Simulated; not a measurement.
## Single-point calculation, with input and output: Pt

The run: single-point calculation of Pt (1 atom in the cell). Method and program: DFT, PBE, plane waves, PAW.

The structure was made by a generator, so it may or may not be a known phase.

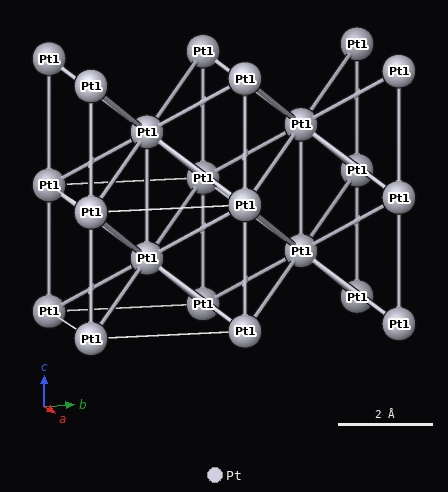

The structure (ball-and-stick view of the cell 2 times as large as that of the calculation, set on its symmetry axes, repeated 1 × 2 × 2, seen slightly off an axis; atoms are numbered from 1 in the order of the input). An atom can appear more than once, as a periodic image. Near neighbours in the periodic cell (some may lie outside the picture): Pt has 10 Pt at 2.74 to 2.77 Å.

Input
```yaml
crystal:
  lattice:
    - [-1.7002776474, 1.7002776474, 1.367943853]
    - [1.7002776474, -1.7002776474, 1.367943853]
    - [1.7002776474, 1.7002776474, -1.367943853]
  atoms:
    - { symbol: Pt, position: [0.0, 0.0, 0.0] }
basis:
  ecutwfc: 420
kpoints:
  mp_grid: { grid: [26, 26, 26] }
hamiltonian:
  xc: pbe
scf:
  occupations: { method: gaussian, width: 0.1 }
  max_iter: 50
output:
  forces: true
  eigenvalues: true
  stress: true
ENCUT: 0.3
```

Run as:
```bash
dft run input.yaml --threads 1 --pin off --max-ram 2560MiB --backend cpu --events-out ev --progress --plain --runs-dir out
```

Output
```
Error: YAML parse error: error: line 21 column 1: unknown field `ENCUT`, expected one of crystal, accuracy, basis, kpoints, hamiltonian, magnetization, projection, total_charge, correlation, batch, efield, external_charges, scf, relax, neb, saddle, md, ramp, phonons, dielectric, real_time, elastic, magnetic_configurations, gw, evaluate, workflow, output, checkpoint, execution
  --> <input>:21:1
   |
19 |   eigenvalues: true
20 |   stress: true
21 | ENCUT: 0.3
   | ^ unknown field `ENCUT`, expected one of crystal, accuracy, basis, kpoints, hamiltonian, magnetization, projection, total_charge, correlation, batch, efield, external_charges, scf, relax, neb, saddle, md, ramp, phonons, dielectric, real_time, elastic, magnetic_configurations, gw, evaluate, workflow, output, checkpoint, execution
```

Outcome

```json
{"quantity": "outcome", "value": "refused by the program"}
{"quantity": "space group (tolerance 0.01 Å)", "value": "I4/mmm (139)"}
{"quantity": "hardware", "value": "1 thread of Arm Neoverse N1, 54 GiB of memory available, shared host"}
```

The input was spoiled on purpose: a keyword of another program (`ENCUT`). The program refused the input: “YAML parse error: error: line 21 column 1: unknown field `ENCUT`, expected one of crystal, accuracy, basis, kpoints, hamiltonian, magnetization, projection, total_charge, correlation, batch, efield, external_charges, scf, relax, neb, saddle, md, ramp, phonons, dielectric, real_time, elastic, magnetic_configurations, …”

Run time: the run behind this lasted 0.04 s of wall time on one thread of Arm Neoverse N1. The machine was shared, so the time is rough. The program was a development build.
